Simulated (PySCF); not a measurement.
Geometry relaxation of SiH$_{4}$

System: SiH$_{4}$, SMILES [SiH4].
Method: PBE0-D3(BJ)/def2-SVP geometry optimisation, gas phase (PySCF 2.14.0).

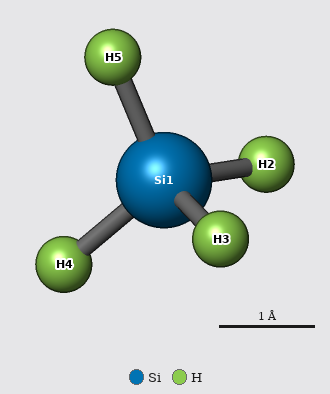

Figure 1. The input geometry (ball-and-stick view, seen at a tilt; atoms are numbered from 1 in the order of the input). Bond lengths as drawn: H–Si 1.45 to 1.50 Å.

## Results in brief

- outcome: converged
- total energy: −291.654310 hartree
- dipole moment: 0.01 D
- point group: Td
- hardware: 1 CPU thread, shared host
- wall time: 2.7 s
- peak memory: 0.26 GiB

## Input
```
{"job": {"xc": "PBE0", "basis": "def2-SVP", "d3": "d3bj", "grid": 2, "kind": "geom", "shake": 0.01}, "charge": 0, "multiplicity": 1}
Si     0.020497    -0.025505     0.004237
H     -0.294794    -0.931458    -1.093462
H     -0.753398     1.243149    -0.220486
H      1.466781     0.281018     0.031685
H     -0.414138    -0.604030     1.257321
```

The first line tells a small driver script what to run in PySCF; the rest is the geometry in Å.

Launched with:
```bash
OMP_NUM_THREADS=1 python <driver script> task.json out
```

## Log
```
step   0  E = -291.65286995  max force = 0.018502
step   1  E = -291.65429778  max force = 0.002273
step   2  E = -291.65431049  max force = 0.000234
optimisation converged
```

## Trajectory as extended XYZ (Å, eV, eV/Å), 3 frames, from step=0 to step=2
```
5
Properties=species:S:1:pos:R:3:forces:R:3 step=0 energy=-7936.27883
Si    0.0205   -0.0255    0.0042   -0.1213   0.9514  -0.3598
H    -0.2948   -0.9315   -1.0935   -0.0657  -0.4818  -0.5088
H    -0.7534    1.2431   -0.2205    0.1219  -0.0812   0.0376
H     1.4668    0.2810    0.0317    0.2580   0.0113   0.0212
H    -0.4141   -0.6040    1.2573   -0.1929  -0.3997   0.8098
5
Properties=species:S:1:pos:R:3:forces:R:3 step=1 energy=-7936.31768
Si    0.0068   -0.0014    0.0021    0.1169  -0.0668  -0.0106
H    -0.2825   -0.9527   -1.1120   -0.0108   0.0143  -0.0004
H    -0.7395    1.2687   -0.2126   -0.0435   0.0575  -0.0136
H     1.4744    0.2824    0.0395   -0.0403   0.0012  -0.0048
H    -0.4069   -0.6152    1.2964   -0.0222  -0.0062   0.0294
5
Properties=species:S:1:pos:R:3:forces:R:3 step=2 energy=-7936.31803
Si    0.0095   -0.0031    0.0025    0.0121  -0.0034   0.0013
H    -0.2829   -0.9517   -1.1126   -0.0050   0.0040  -0.0013
H    -0.7407    1.2697   -0.2136    0.0002  -0.0070   0.0005
H     1.4745    0.2826    0.0388   -0.0023   0.0031  -0.0007
H    -0.4081   -0.6157    1.2983   -0.0050   0.0034   0.0002
```

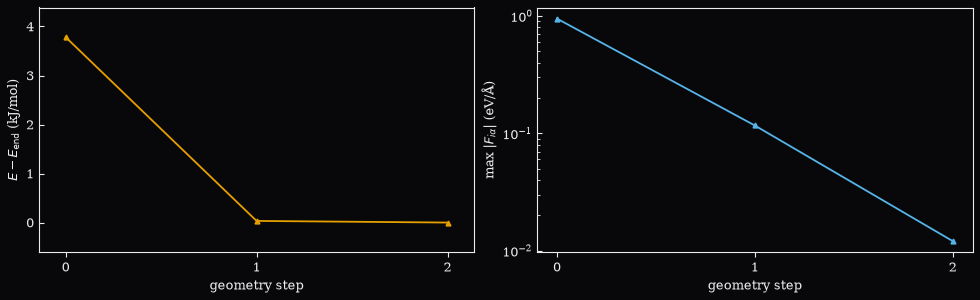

Figure 2. Progress of the relaxation, step by step (steps are counted from 0).

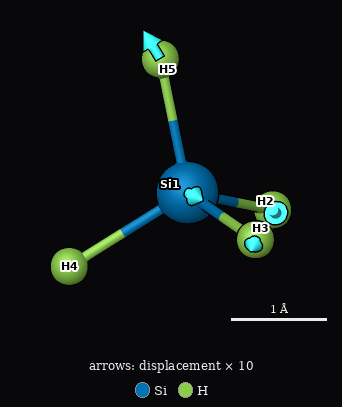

Figure 3. The starting structure with the displacements as teal arrows, magnified 10 times (ball-and-stick view, seen at a tilt). The two geometries are laid on each other by the best rigid fit. The atom that moves furthest after the best rigid fit is H5 (0.038 Å). Largest moves by element: H 0.038 Å, Si 0.026 Å. Among the contacts that change: Si1–H5 1.447 → 1.493 Å, Si1–H2 1.458 → 1.493 Å, Si1–H4 1.479 → 1.493 Å, Si1–H3 1.503 → 1.493 Å. Among the angles that change: H2–Si1–H3 107.5° → 109.6°. Over 2 geometry steps the energy falls by 3.78 kJ/mol. The largest force component goes from 0.95 to 0.012 eV/Å. (Atoms are counted from 1 in the order of the input.)

Hardware used: one thread of Arm Neoverse N1. The machine was shared with other jobs.
